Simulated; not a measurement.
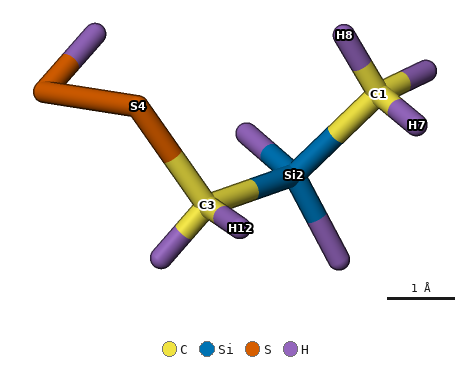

Fig. 1: The starting structure (stick view, seen at a tilt; atoms are numbered from 1 in the order of the input).

# Run report: C2H8S2Si, nudged elastic band

The run: nudged elastic band of C2H8S2Si, SMILES C[SiH2]CSS. Method and program: RKS r2SCANh-D4/6-31G.

It belongs to a series of runs on one base structure; here: band between the two ends. Figures and captions count atoms from 1; the log counts them from 0 in places.

### Input file
```yaml
crystal:
  periodic: [false, false, false]
  atoms:
    - { symbol: C, position_ang: [-1.783636, 0.035721, 0.819136] }
    - { symbol: Si, position_ang: [0.105881, -0.128633, 0.967663] }
    - { symbol: C, position_ang: [0.798755, -1.041792, -0.567787] }
    - { symbol: S, position_ang: [0.530244, -0.085177, -2.185387] }
    - { symbol: S, position_ang: [2.119752, 1.47514, -2.024998] }
    - { symbol: H, position_ang: [-2.193402, 0.624095, 1.644562] }
    - { symbol: H, position_ang: [-2.260568, -0.948707, 0.830803] }
    - { symbol: H, position_ang: [-2.041779, 0.53216, -0.120774] }
    - { symbol: H, position_ang: [0.489053, -0.907986, 2.197757] }
    - { symbol: H, position_ang: [0.7515, 1.226691, 1.04777] }
    - { symbol: H, position_ang: [1.86328, -1.273229, -0.489429] }
    - { symbol: H, position_ang: [0.259906, -1.982499, -0.732723] }
    - { symbol: H, position_ang: [1.381512, 2.439417, -1.371594] }
basis:
  gaussian: { orbitals: "6-31G" }
hamiltonian:
  xc: r2scanh
  dispersion: d4
neb:
  order_check: false
  images: 7
  f_tol: 0.03
  max_iterations: 20
  initial_path: idpp
  final_atoms:
    - { symbol: C, position_ang: [-1.56292113, 0.40699391, 0.74556161] }
    - { symbol: Si, position_ang: [0.03298023, -0.50152293, 1.2398544] }
    - { symbol: C, position_ang: [1.27515646, -0.67167858, -0.21383696] }
    - { symbol: S, position_ang: [1.73146921, 0.99074244, -1.01083627] }
    - { symbol: S, position_ang: [-0.00070287, 1.29179383, -2.39317614] }
    - { symbol: H, position_ang: [-2.24981642, 0.44781086, 1.59569643] }
    - { symbol: H, position_ang: [-2.06379563, -0.09929, -0.08324215] }
    - { symbol: H, position_ang: [-1.34096302, 1.43121041, 0.43452068] }
    - { symbol: H, position_ang: [-0.27723796, -1.89604136, 1.7216533] }
    - { symbol: H, position_ang: [0.73880521, 0.23054251, 2.34583737] }
    - { symbol: H, position_ang: [2.23388916, -1.05918958, 0.14833009] }
    - { symbol: H, position_ang: [0.92246602, -1.33986735, -1.00304124] }
    - { symbol: H, position_ang: [0.58116875, 0.73369685, -3.51232213] }
```

Run on 1 thread of Intel Xeon @ 2.50GHz (Skylake/Cascade Lake), 189 GiB of memory available, shared host.

Launch command:
```bash
dft run input.yaml --threads 1 --pin off --max-ram 2048MiB --backend cpu --events-out ev --progress --plain --runs-dir out
```

### Log
```
Engine: dft, x86_64-unknown-linux-gnu
Functional definition: r2SCANh
  parameter a = 0.1
  parameter k0 = 0.174
  parameter k1 = 0.065
  parameter a1 = 4.9479
  exchange = (1 - a)*r2scan_x(k0 = k0, k1 = k1, a1 = a1) + a*exact_x
  correlation = r2scan_c
999 factors; integrals over basis functions are off by at most 1.6e-4 eV
mean field evaluation 1: about -31739.1745 eV, gradient 4.8e1 eV
mean field evaluation 2: about -31735.5931 eV, gradient 5.7e1 eV
mean field evaluation 4: about -31744.8405 eV, gradient 2.5e0 eV
mean field evaluation 8: about -31744.8460 eV, gradient 1.0e-1 eV
mean field -31744.84598894 eV, -1166.6015726642 hartree, gradient 8.4e-5 eV, S^2 0.000000; 0 other end points of the search recorded, 0 dependent functions left out
the calculation of the forces begins
reference -31744.84599805 eV, -1166.6015729989 hartree; 33, 33 occupied and 40, 40 virtual orbitals, 999 factors
999 factors; integrals over basis functions are off by at most 1.6e-4 eV
mean field evaluation 16: about -31739.1335 eV, gradient 4.8e1 eV
mean field -31744.82200188 eV, -1166.6006911559 hartree, gradient 2.2e-5 eV, S^2 0.000000; 0 other end points of the search recorded, 0 dependent functions left out
[... from here on the field's lines of each further geometry are left out, up to the last ...]
NEB iter   1: max|band force component| = 1.687e0 eV/Å  barrier→ = 0.4670 eV  barrier← = 0.4453 eV  Δτ_max = 0.2000 Å  (223 SCF iters)
NEB iter   2: max|band force component| = 5.200e-1 eV/Å  barrier→ = 0.1669 eV  barrier← = 0.1452 eV  Δτ_max = 0.2000 Å  (189 SCF iters)
NEB iter   3: max|band force component| = 1.257e-1 eV/Å  barrier→ = 0.1044 eV  barrier← = 0.0827 eV  CI = image 4  Δτ_max = 0.1722 Å  (185 SCF iters)
NEB iter   4: max|band force component| = 1.330e-1 eV/Å  barrier→ = 0.0841 eV  barrier← = 0.0624 eV  CI = image 4  Δτ_max = 0.0860 Å  (188 SCF iters)
NEB iter   5: max|band force component| = 1.048e-1 eV/Å  barrier→ = 0.0763 eV  barrier← = 0.0545 eV  CI = image 4  Δτ_max = 0.0862 Å  (188 SCF iters)
NEB iter   6: max|band force component| = 7.458e-2 eV/Å  barrier→ = 0.0751 eV  barrier← = 0.0534 eV  CI = image 4  Δτ_max = 0.0858 Å  (187 SCF iters)
NEB iter   7: max|band force component| = 4.185e-2 eV/Å  barrier→ = 0.0759 eV  barrier← = 0.0542 eV  CI = image 4  Δτ_max = 0.0644 Å  (191 SCF iters)
NEB iter   8: max|band force component| = 1.058e-1 eV/Å  barrier→ = 0.0762 eV  barrier← = 0.0545 eV  CI = image 4  Δτ_max = 0.0322 Å  (180 SCF iters)
NEB iter   9: max|band force component| = 6.480e-2 eV/Å  barrier→ = 0.0759 eV  barrier← = 0.0542 eV  CI = image 4  Δτ_max = 0.0321 Å  (173 SCF iters)
NEB iter  10: max|band force component| = 3.540e-2 eV/Å  barrier→ = 0.0759 eV  barrier← = 0.0542 eV  CI = image 4  Δτ_max = 0.0306 Å  (174 SCF iters)
the calculation of the forces begins
reference -31744.80708054 eV, -1166.6001428069 hartree; 33, 33 occupied and 40, 40 virtual orbitals, 999 factors
999 factors; integrals over basis functions are off by at most 1.6e-4 eV
mean field -31744.76685000 eV, -1166.5986643616 hartree, gradient 6.1e-6 eV, S^2 0.000000; 1 other end points of the search recorded, 0 dependent functions left out
the calculation of the forces begins
reference -31744.76685910 eV, -1166.5986646961 hartree; 33, 33 occupied and 40, 40 virtual orbitals, 999 factors
NEB iter  11: max|band force component| = 2.263e-2 eV/Å  barrier→ = 0.0758 eV  barrier← = 0.0541 eV  CI = image 4  Δτ_max = 0.0000 Å  (345 SCF iters)
```

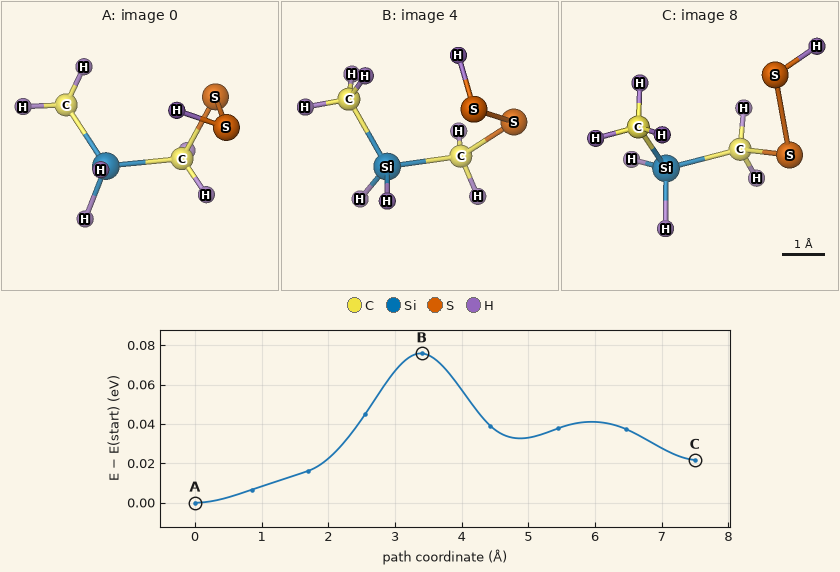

Fig. 2: Images of the last band (counted from 0; ball-and-stick, seen at a tilt) above the energy along the path; the line is a cubic interpolation that uses the forces. The highest image is number 4, 0.076 eV above the start and 0.054 eV above the end (the climbing image); the end lies 0.022 eV above the start. The path is 7.49 Å long. The band converged in 11 iterations.

```
Total energy: -31744.86490394 eV, -1166.6022677777 hartree
Atom 0 at    -1.290581     0.435569     1.023715 Å, force    -0.002664    -0.005319    -0.001476 eV/Å
Atom 1 at     0.514888    -0.165215     0.954957 Å, force     0.000482     0.004015    -0.001512 eV/Å
Atom 2 at     0.882251    -1.228417    -0.606813 Å, force    -0.006394     0.002376    -0.009635 eV/Å
Atom 3 at     0.852063    -0.433079    -2.322338 Å, force    -0.002899     0.002278     0.015934 eV/Å
Atom 4 at     0.555681     1.764293    -1.993374 Å, force    -0.000360     0.001590    -0.000584 eV/Å
Atom 5 at    -1.502235     0.877544     2.001661 Å, force     0.000887     0.002344     0.002182 eV/Å
Atom 6 at    -1.977331    -0.402890     0.873726 Å, force    -0.000046     0.001975    -0.004928 eV/Å
Atom 7 at    -1.486369     1.189676     0.258933 Å, force     0.001842     0.000095     0.004212 eV/Å
Atom 8 at     0.758683    -1.124692     2.091518 Å, force     0.001528     0.000113     0.002212 eV/Å
Atom 9 at     1.500638     0.955509     1.070183 Å, force     0.000686     0.001455    -0.002560 eV/Å
Atom 10 at     1.879274    -1.663979    -0.499497 Å, force    -0.000390    -0.001031     0.000114 eV/Å
Atom 11 at     0.144064    -2.035671    -0.648720 Å, force     0.002673    -0.002010    -0.004074 eV/Å
Atom 12 at    -0.810529     1.796553    -2.188954 Å, force     0.004656    -0.007881     0.000115 eV/Å
Dipole moment:    -0.386495    -0.180355     0.353557 e Å
this run last wrote the band of iteration 11 to [file]
```

### The last band as extended XYZ (Å, eV, eV/Å)
```
13
Properties=species:S:1:pos:R:3:forces:R:3 image=0 energy=-31744.94072
C    -1.7836    0.0357    0.8191   -0.0038  -0.0005  -0.0008
Si    0.1059   -0.1286    0.9677    0.0039   0.0024   0.0053
C     0.7988   -1.0418   -0.5678    0.0026  -0.0021  -0.0024
S     0.5302   -0.0852   -2.1854    0.0023  -0.0007   0.0016
S     2.1198    1.4751   -2.0250   -0.0017  -0.0028  -0.0021
H    -2.1934    0.6241    1.6446    0.0014  -0.0003  -0.0013
H    -2.2606   -0.9487    0.8308   -0.0008  -0.0007   0.0005
H    -2.0418    0.5322   -0.1208   -0.0015   0.0017  -0.0006
H     0.4891   -0.9080    2.1978    0.0001   0.0005  -0.0006
H     0.7515    1.2267    1.0478    0.0001   0.0004   0.0009
H     1.8633   -1.2732   -0.4894   -0.0026   0.0004  -0.0004
H     0.2599   -1.9825   -0.7327    0.0002  -0.0016  -0.0018
H     1.3815    2.4394   -1.3716   -0.0002   0.0032   0.0018
13
Properties=species:S:1:pos:R:3:forces:R:3 image=1 energy=-31744.93413
C    -1.6484    0.1515    0.8465   -0.0130   0.0026  -0.0054
Si    0.2183   -0.1840    0.9956    0.0039   0.0008   0.0027
C     0.8506   -1.1021   -0.5650    0.0014  -0.0034  -0.0027
S     0.4098   -0.2523   -2.2008   -0.0005  -0.0017   0.0000
S     1.6928    1.5747   -2.1206    0.0046  -0.0005  -0.0018
H    -2.0137    0.7212    1.7052    0.0006  -0.0036   0.0026
H    -2.2088   -0.7864    0.7924    0.0020  -0.0021   0.0035
H    -1.8560    0.7225   -0.0632    0.0002  -0.0047   0.0038
H     0.5221   -1.0530    2.1871    0.0019   0.0033  -0.0001
H     0.9758    1.1041    1.1477   -0.0029   0.0013  -0.0029
H     1.9299   -1.2695   -0.5487   -0.0016   0.0011  -0.0012
H     0.3590   -2.0787   -0.6548   -0.0030   0.0033  -0.0001
H     0.7890    2.4172   -1.5066    0.0064   0.0034   0.0016
13
Properties=species:S:1:pos:R:3:forces:R:3 image=2 energy=-31744.92452
C    -1.5033    0.2740    0.8646   -0.0122   0.0031  -0.0133
Si    0.3291   -0.2208    1.0017    0.0096   0.0015   0.0053
C     0.8992   -1.1537   -0.5768    0.0157  -0.0124   0.0023
S     0.3319   -0.3973   -2.2150    0.0007  -0.0001  -0.0038
S     1.2509    1.6398   -2.1384   -0.0120  -0.0029  -0.0007
H    -1.8291    0.8038    1.7639   -0.0042   0.0007  -0.0005
H    -2.1347   -0.6099    0.7364    0.0052  -0.0038   0.0038
H    -1.6634    0.9254    0.0005   -0.0027  -0.0038   0.0091
H     0.5445   -1.1584    2.1600    0.0009   0.0036   0.0025
H     1.1928    0.9882    1.2121   -0.0050  -0.0024  -0.0025
H     1.9840   -1.2790   -0.6104   -0.0083   0.0043  -0.0062
H     0.4423   -2.1509   -0.6028   -0.0055   0.0040   0.0017
H     0.1763    2.3039   -1.5809    0.0178   0.0081   0.0025
13
Properties=species:S:1:pos:R:3:forces:R:3 image=3 energy=-31744.89579
C    -1.3760    0.3756    0.9191   -0.0037  -0.0191  -0.0091
Si    0.4331   -0.2139    0.9837    0.0041   0.0094   0.0058
C     0.9205   -1.2071   -0.5873   -0.0115   0.0142  -0.0217
S     0.4868   -0.4681   -2.2732   -0.0401  -0.0226   0.0138
S     0.8787    1.7260   -2.0541    0.0126   0.0038   0.0032
H    -1.6599    0.8239    1.8754   -0.0096   0.0106  -0.0052
H    -2.0476   -0.4646    0.7208    0.0026  -0.0022  -0.0031
H    -1.5229    1.1216    0.1341   -0.0033   0.0011   0.0043
H     0.6150   -1.1822    2.1234   -0.0007   0.0003   0.0060
H     1.3797    0.9285    1.1900   -0.0044  -0.0027  -0.0022
H     1.9865   -1.4442   -0.5791    0.0109   0.0138  -0.0140
H     0.3559   -2.1475   -0.5919    0.0158  -0.0046   0.0092
H    -0.4293    2.1172   -1.8459    0.0273  -0.0022   0.0132
13
Properties=species:S:1:pos:R:3:forces:R:3 image=4 energy=-31744.86489
C    -1.2906    0.4356    1.0237   -0.0027  -0.0053  -0.0015
Si    0.5149   -0.1652    0.9550    0.0005   0.0040  -0.0015
C     0.8823   -1.2284   -0.6068   -0.0064   0.0024  -0.0096
S     0.8521   -0.4331   -2.3223   -0.0029   0.0023   0.0159
S     0.5557    1.7643   -1.9934   -0.0004   0.0016  -0.0006
H    -1.5022    0.8775    2.0017    0.0009   0.0023   0.0022
H    -1.9773   -0.4029    0.8737    0.0000   0.0020  -0.0049
H    -1.4864    1.1897    0.2589    0.0018   0.0001   0.0042
H     0.7587   -1.1247    2.0915    0.0015   0.0001   0.0022
H     1.5006    0.9555    1.0702    0.0007   0.0015  -0.0026
H     1.8793   -1.6640   -0.4995   -0.0004  -0.0010   0.0001
H     0.1441   -2.0357   -0.6487    0.0027  -0.0020  -0.0041
H    -0.8105    1.7966   -2.1890    0.0047  -0.0079   0.0001
13
Properties=species:S:1:pos:R:3:forces:R:3 image=5 energy=-31744.90155
C    -1.2118    0.4759    1.1770    0.0005   0.0040  -0.0018
Si    0.5814   -0.1277    0.9632    0.0047   0.0043   0.0070
C     0.8011   -1.1868   -0.6313    0.0079  -0.0092  -0.0060
S     1.2647   -0.2870   -2.2248    0.0156   0.0120   0.0060
S     0.2273    1.6894   -2.0721    0.0005  -0.0001   0.0024
H    -1.3390    0.9549    2.1521    0.0027  -0.0028   0.0053
H    -1.9085   -0.3658    1.1174   -0.0028  -0.0009   0.0044
H    -1.4660    1.1997    0.4001   -0.0007   0.0007   0.0079
H     0.9296   -1.0523    2.1015    0.0021  -0.0010   0.0014
H     1.5663    1.0022    0.9505    0.0004  -0.0007  -0.0006
H     1.6500   -1.8636   -0.4813   -0.0114  -0.0034   0.0048
H    -0.0920   -1.7898   -0.8168   -0.0107   0.0129  -0.0136
H    -0.9825    1.3162   -2.6207   -0.0087  -0.0158  -0.0171
13
Properties=species:S:1:pos:R:3:forces:R:3 image=6 energy=-31744.90292
C    -1.0863    0.6157    1.2990    0.0007  -0.0023  -0.0022
Si    0.6395   -0.1374    1.0167   -0.0002   0.0014  -0.0004
C     0.7882   -1.1138   -0.6365   -0.0001   0.0021  -0.0059
S     1.3133   -0.1284   -2.1604   -0.0039  -0.0058   0.0037
S    -0.2653    1.4481   -2.2955    0.0083   0.0007   0.0036
H    -1.1581    1.0188    2.3136   -0.0012   0.0011  -0.0025
H    -1.8637   -0.1450    1.1789   -0.0006  -0.0030   0.0016
H    -1.2760    1.4199    0.5856   -0.0021  -0.0014  -0.0017
H     0.9288   -1.1380    2.1075    0.0020   0.0022   0.0001
H     1.7106    0.9134    1.0419   -0.0011   0.0020  -0.0034
H     1.6014   -1.8442   -0.5408    0.0005   0.0004   0.0011
H    -0.1270   -1.6645   -0.8717   -0.0003  -0.0025   0.0019
H    -1.1850    0.7205   -3.0232   -0.0019   0.0051   0.0040
13
Properties=species:S:1:pos:R:3:forces:R:3 image=7 energy=-31744.90343
C    -0.9222    0.8000    1.3204    0.0002   0.0004  -0.0006
Si    0.6974   -0.1664    1.0673    0.0004  -0.0012  -0.0005
C     0.8038   -1.0678   -0.6262   -0.0027   0.0038   0.0000
S     1.1271    0.0519   -2.1198   -0.0004   0.0034   0.0027
S    -0.8327    1.0982   -2.3620   -0.0045  -0.0036   0.0022
H    -0.9607    1.2034    2.3367    0.0008   0.0011  -0.0003
H    -1.7871    0.1462    1.1763   -0.0006   0.0026  -0.0013
H    -1.0034    1.6268    0.6121    0.0049   0.0034   0.0010
H     0.8164   -1.2398    2.1204   -0.0032  -0.0038   0.0007
H     1.8934    0.7349    1.1760    0.0017  -0.0034   0.0041
H     1.6787   -1.7298   -0.6274    0.0026   0.0035  -0.0027
H    -0.0751   -1.6834   -0.8361    0.0018  -0.0003  -0.0010
H    -1.4150    0.1910   -3.2227   -0.0009  -0.0059  -0.0043
13
Properties=species:S:1:pos:R:3:forces:R:3 image=8 energy=-31744.91901
C    -1.2980    0.6223    1.0453    0.0065  -0.0026   0.0014
Si    0.5467    0.1889    1.2054   -0.0057  -0.0012  -0.0055
C     1.2673   -0.6053   -0.3868   -0.0005   0.0108   0.0013
S     1.0149    0.4603   -1.9385   -0.0065   0.0063   0.0098
S    -1.0819   -0.0841   -2.4944    0.0082   0.0003  -0.0036
H    -1.6685    1.0386    1.9863   -0.0034   0.0035   0.0056
H    -1.8904   -0.2621    0.7983    0.0001  -0.0007  -0.0012
H    -1.4509    1.3651    0.2579   -0.0009   0.0027  -0.0043
H     0.7659   -0.7938    2.3276   -0.0005  -0.0043   0.0034
H     1.3573    1.4202    1.4954    0.0029   0.0047   0.0006
H     2.3563   -0.6964   -0.3073    0.0118  -0.0055   0.0032
H     0.8638   -1.6000   -0.5901   -0.0008  -0.0066  -0.0039
H    -0.7622   -1.0884   -3.3842   -0.0110  -0.0075  -0.0068
```

### Results in brief

| quantity | value |
| --- | --- |
| outcome | converged |
| highest image above the start | 0.076 eV |
| highest image above the end | 0.054 eV |
| wall time | 23 min |
| peak memory | 0.22 GiB |

### Remarks

Whether the highest image is a saddle point, and of what order, was not checked.
